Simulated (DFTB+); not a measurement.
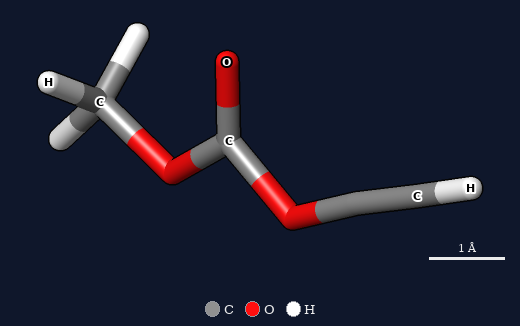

**Figure 1.** The structure (stick view, seen at a tilt). Bond lengths as drawn: C–C 1.19 Å, C–H 1.06 to 1.09 Å and C–O 1.19 to 1.43 Å.

C₄H₄O₃: excited-state calculation

- system: C₄H₄O₃
- method: DFTB2, R-SCC (DFTB+ 25.1)

The geometry comes from this level: PBE0-D4/def2-TZVP.

**The input (dftb_in.hsd)**
```
Geometry = xyzFormat {
  <<< "mol.xyz"
}

Hamiltonian = DFTB {
  SCC = Yes
  SlaterKosterFiles = Type2FileNames {
    Prefix = "slakos/"
    Separator = ""
    Suffix = ".spl"
    LowerCaseTypeName = Yes
  }
  MaxAngularMomentum = {
    C = "p"
    O = "p"
    H = "s"
  }
  SCCTolerance = 1e-08
}

ExcitedState = {
  Casida = {
    NrOfExcitations = 1
    Symmetry = Singlet
    Diagonaliser = Stratmann {}
  }
}

Options = {
  WriteResultsTag = Yes
}

ParserOptions = {
  ParserVersion = 14
}
```

**File mol.xyz**
```
11

C     -1.514800    -2.072100     2.217000
C     -1.007600    -1.662900     1.215800
O     -0.469500    -1.305200     0.082400
C      0.003200    -0.018400    -0.004500
O     -0.040500     0.788700     0.866500
O      0.493100     0.108400    -1.219300
C      1.038800     1.398000    -1.502100
H     -1.963300    -2.420400     3.115300
H      1.398900     1.342300    -2.526000
H      0.269000     2.163900    -1.406500
H      1.857900     1.620600    -0.818100
```

Machine: 1 thread of Intel Xeon (Granite Rapids), 192 GiB of memory available, shared host.

Launch command:
```bash
dftb+ > output.log
```

**What the program printed**
```
|  DFTB+ development version (commit: a23bfb2)

Reading input file 'dftb_in.hsd'
Parser version: 14

--------------------------------------------------------------------------------
Reading SK-files:
./slakos/cc.spl
./slakos/co.spl
./slakos/ch.spl
./slakos/oo.spl
./slakos/oh.spl
./slakos/hh.spl
Done.

Processed input in HSD format written to 'dftb_pin.hsd'

Starting initialization...
--------------------------------------------------------------------------------
OpenMP threads:              1
Chosen random seed:          551394859
Current stacksize:           unlimited
Mode:                        Static calculation
Self consistent charges:     Yes
SCC-tolerance:                 0.100000E-07
Max. scc iterations:                    100
Shell resolved Hubbard:      No
Spin polarisation:           No
Nr. of up electrons:            19.000000
Nr. of down electrons:          19.000000
Periodic boundaries:         No
Electronic solver:           Relatively robust
Casida solver:               Stratmann, SubSpace:   20
Mixer:                       Broyden mixer
Mixing parameter:                  0.200000
Nr. of chrg. vec. in memory:            100
Max. SCC-cycles:                        100
Electronic temperature:              0.100000E-07 H      0.272114E-06 eV
Initial charges:             Set automatically (system chrg:   0.000E+00)
Included shells:             C:  s, p
                             O:  s, p
                             H:  s
Extra options:
                             Mulliken analysis

--------------------------------------------------------------------------------

***  Geometry step: 0

 iSCC Total electronic   Diff electronic      SCC error
    1   -0.18908791E+02    0.00000000E+00    0.11118840E+01
    2   -0.18929531E+02   -0.18908791E+02    0.77737568E+00
    3   -0.18943254E+02   -0.20740089E-01    0.90744437E-01
    4   -0.18944994E+02   -0.13723176E-01    0.34626703E-01
    5   -0.18945003E+02   -0.17393187E-02    0.22102172E-01
    6   -0.18945046E+02   -0.89934357E-05    0.77517841E-02
    7   -0.18945051E+02   -0.43561930E-04    0.17369250E-02
    8   -0.18945051E+02   -0.50115661E-05    0.51983372E-03
    9   -0.18945052E+02   -0.21085922E-06    0.82746363E-04
   10   -0.18945052E+02   -0.32708346E-07    0.58143658E-04
   11   -0.18945052E+02   -0.28629543E-09    0.21866208E-05
   12   -0.18945052E+02   -0.34254910E-09    0.48866649E-06
   13   -0.18945052E+02   -0.49737992E-12    0.24846671E-06
   14   -0.18945052E+02   -0.35527137E-14    0.82399794E-08

>> Stratmann diagonalisation of response matrix
   Total dimension of A+B:    247 inital subspace:     20
   Iteration  Subspace dimension
        1              21
>> Stratmann converged

Total Energy:                      -18.2433325415 H         -496.4263 eV
Extrapolated to 0K:                -18.2433325415 H         -496.4263 eV
Total Mermin free energy:          -18.2433325415 H         -496.4263 eV
Force related energy:              -18.2433325415 H         -496.4263 eV

--------------------------------------------------------------------------------
--------------------------------------------------------------------------------
--------------------------------------------------------------------------------
Missing                                +       0.01 (100.0%)       0.01 (100.0%)
Total                                  =       0.01 (100.0%)       0.01 (100.0%)
--------------------------------------------------------------------------------
```

**File band.out**
```
 KPT            1  SPIN            1  KWEIGHT    1.0000000000000000
     1    -26.8042  2.00000
     2    -25.2094  2.00000
     3    -24.0398  2.00000
     4    -17.7147  2.00000
     5    -16.6655  2.00000
     6    -14.5402  2.00000
     7    -12.8881  2.00000
     8    -12.0709  2.00000
     9    -11.9771  2.00000
    10    -11.2161  2.00000
    11    -10.5704  2.00000
    12    -10.4886  2.00000
    13    -10.1479  2.00000
    14     -9.1148  2.00000
    15     -8.9371  2.00000
    16     -7.4358  2.00000
    17     -7.2790  2.00000
    18     -6.5418  2.00000
    19     -6.5109  2.00000
    20      0.0285  0.00000
    21      1.3007  0.00000
    22      2.0002  0.00000
    23      7.6783  0.00000
    24      8.9832  0.00000
    25      9.1641  0.00000
    26      9.6034  0.00000
    27     13.4965  0.00000
    28     14.5919  0.00000
    29     15.9146  0.00000
    30     18.5067  0.00000
    31     36.5964  0.00000
    32     57.3644  0.00000
```

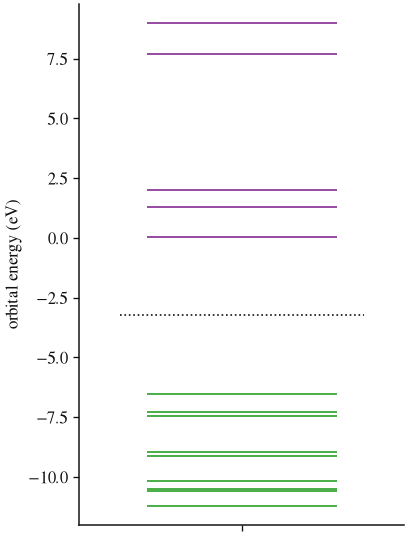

**Figure 2.** Orbital energies near the frontier; the dotted line parts filled from empty levels, and levels within 0.02 eV of each other stand side by side. Highest filled −6.51 eV, lowest empty 0.03 eV, 6.54 eV apart.

**Results in brief**

- outcome: converged
- Mermin free energy: −18.243333 hartree
- basis functions: 32
- HOMO: −6.51 eV
- LUMO: 0.03 eV
- dipole moment: 2.22 D
- lowest excitation: 6.54 eV
- peak memory: 0.073 GiB

**Notes**

Settings chosen away from the usual ones: roots.

Run time: the DFTB+ run behind this (11 atoms in its input) took 0.06 s of wall time on one thread of Intel Xeon 6975P-C (Granite Rapids). The machine was shared with other jobs, which can slow a run.
